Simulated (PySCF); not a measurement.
# Cl2 (chlorine) at CAM-B3LYP/aug-cc-pVTZ

What is the energy change on altering one bond length of Cl2 (chlorine) at CAM-B3LYP/aug-cc-pVTZ? Input form: a Python script.

Program for the calculation: PySCF 2.14.0.

2 further runs of the same task are left out: 2 set aside as unsound or not needed. Runs told in other sessions of the task aren't counted.

### Step 1. The structure to begin with

Cl2 has 2 atoms, charge 0, and is taken as a singlet. As SMILES, `ClCl`. Geometry: relaxed at GFN2-xTB.

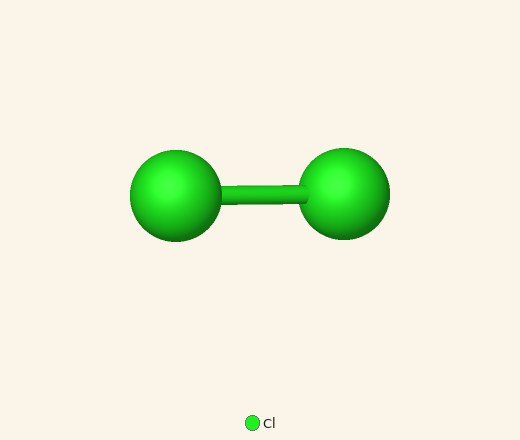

The structure, seen from a chosen angle (chlorine green).

### Step 2. A single-point energy at CAM-B3LYP/aug-cc-pVTZ

Input file input.py:

```python
from pyscf import gto, dft

mol = gto.M(
    atom=[
    ('Cl', (0.859850, -0.286310, 0.440860)),
    ('Cl', (-0.859850, 0.286310, -0.440860)),
],
    max_memory=1860,
    charge=0,
    basis='aug-cc-pvtz',
    verbose=3,
)

myscf = dft.RKS(mol, xc='cam-b3lyp')
myscf.grids.level = 5
myscf.conv_tol = 1e-10
myscf.kernel()
if not myscf.converged:
    myscf = myscf.newton().run(myscf.mo_coeff, myscf.mo_occ)

energy = myscf.e_tot
print(f'total energy: {energy:.8f} hartree')
```

Command:

```
$ OMP_NUM_THREADS=1 python input.py
```

The log of the run:

```text
converged SCF energy = -920.433435981367
total energy: -920.43343598 hartree
```

Run time: 17 s. Hardware: 1 thread of Intel Xeon Platinum 8259CL at 2.50GHz (Skylake/Cascade Lake), shared host; peak memory 0.47 GiB.

### Step 3. The distorted shape

Input file input.py:

```python
from pyscf import gto, dft

molecule = gto.M(
    atom=[
    ('Cl', (1.117844, -0.372216, 0.573138)),
    ('Cl', (-0.859850, 0.286310, -0.440860)),
],
    basis='aug-cc-pvtz',
    max_memory=1860,
    verbose=3,
)

ks = dft.RKS(molecule)
ks.xc = 'cam-b3lyp'
ks.conv_tol = 1e-10
ks.grids.level = 5
ks.kernel()
if not ks.converged:
    ks = ks.newton().run(ks.mo_coeff, ks.mo_occ)

etot = ks.e_tot
print(f'total energy: {etot:.8f} hartree')
```

Command:

```
$ OMP_NUM_THREADS=1 python input.py
```

The log of the run:

```text
converged SCF energy = -920.409325517963
total energy: -920.40932552 hartree
```

Wall time 17 s (1 thread of Intel Xeon Platinum 8259CL at 2.50GHz (Skylake/Cascade Lake), shared host); peak memory 0.48 GiB.

### Step 4. Summary of results

At CAM-B3LYP/aug-cc-pVTZ:

```
                                                           quantity          value
                                          first shape: total energy  -920.43344 Eh
                                         first shape: dipole moment         0.00 D
                                           first shape: HOMO energy      -10.20 eV
                                           first shape: LUMO energy       -2.22 eV
                                         first shape: HOMO–LUMO gap        7.99 eV
                                      distorted shape: total energy  -920.40933 Eh
                                     distorted shape: dipole moment         0.00 D
                                       distorted shape: HOMO energy      -10.77 eV
                                       distorted shape: LUMO energy       -4.31 eV
                                     distorted shape: HOMO–LUMO gap        6.46 eV
energy change with the Cl1–Cl2 bond stretched from 2.016 to 2.318 Å       0.656 eV
```

**Reading.** With the Cl1–Cl2 bond stretched from 2.016 to 2.318 Å the energy rises by 0.66 eV (63.3 kJ/mol). The first shape isn't relaxed at this level, so the change isn't measured from a minimum.
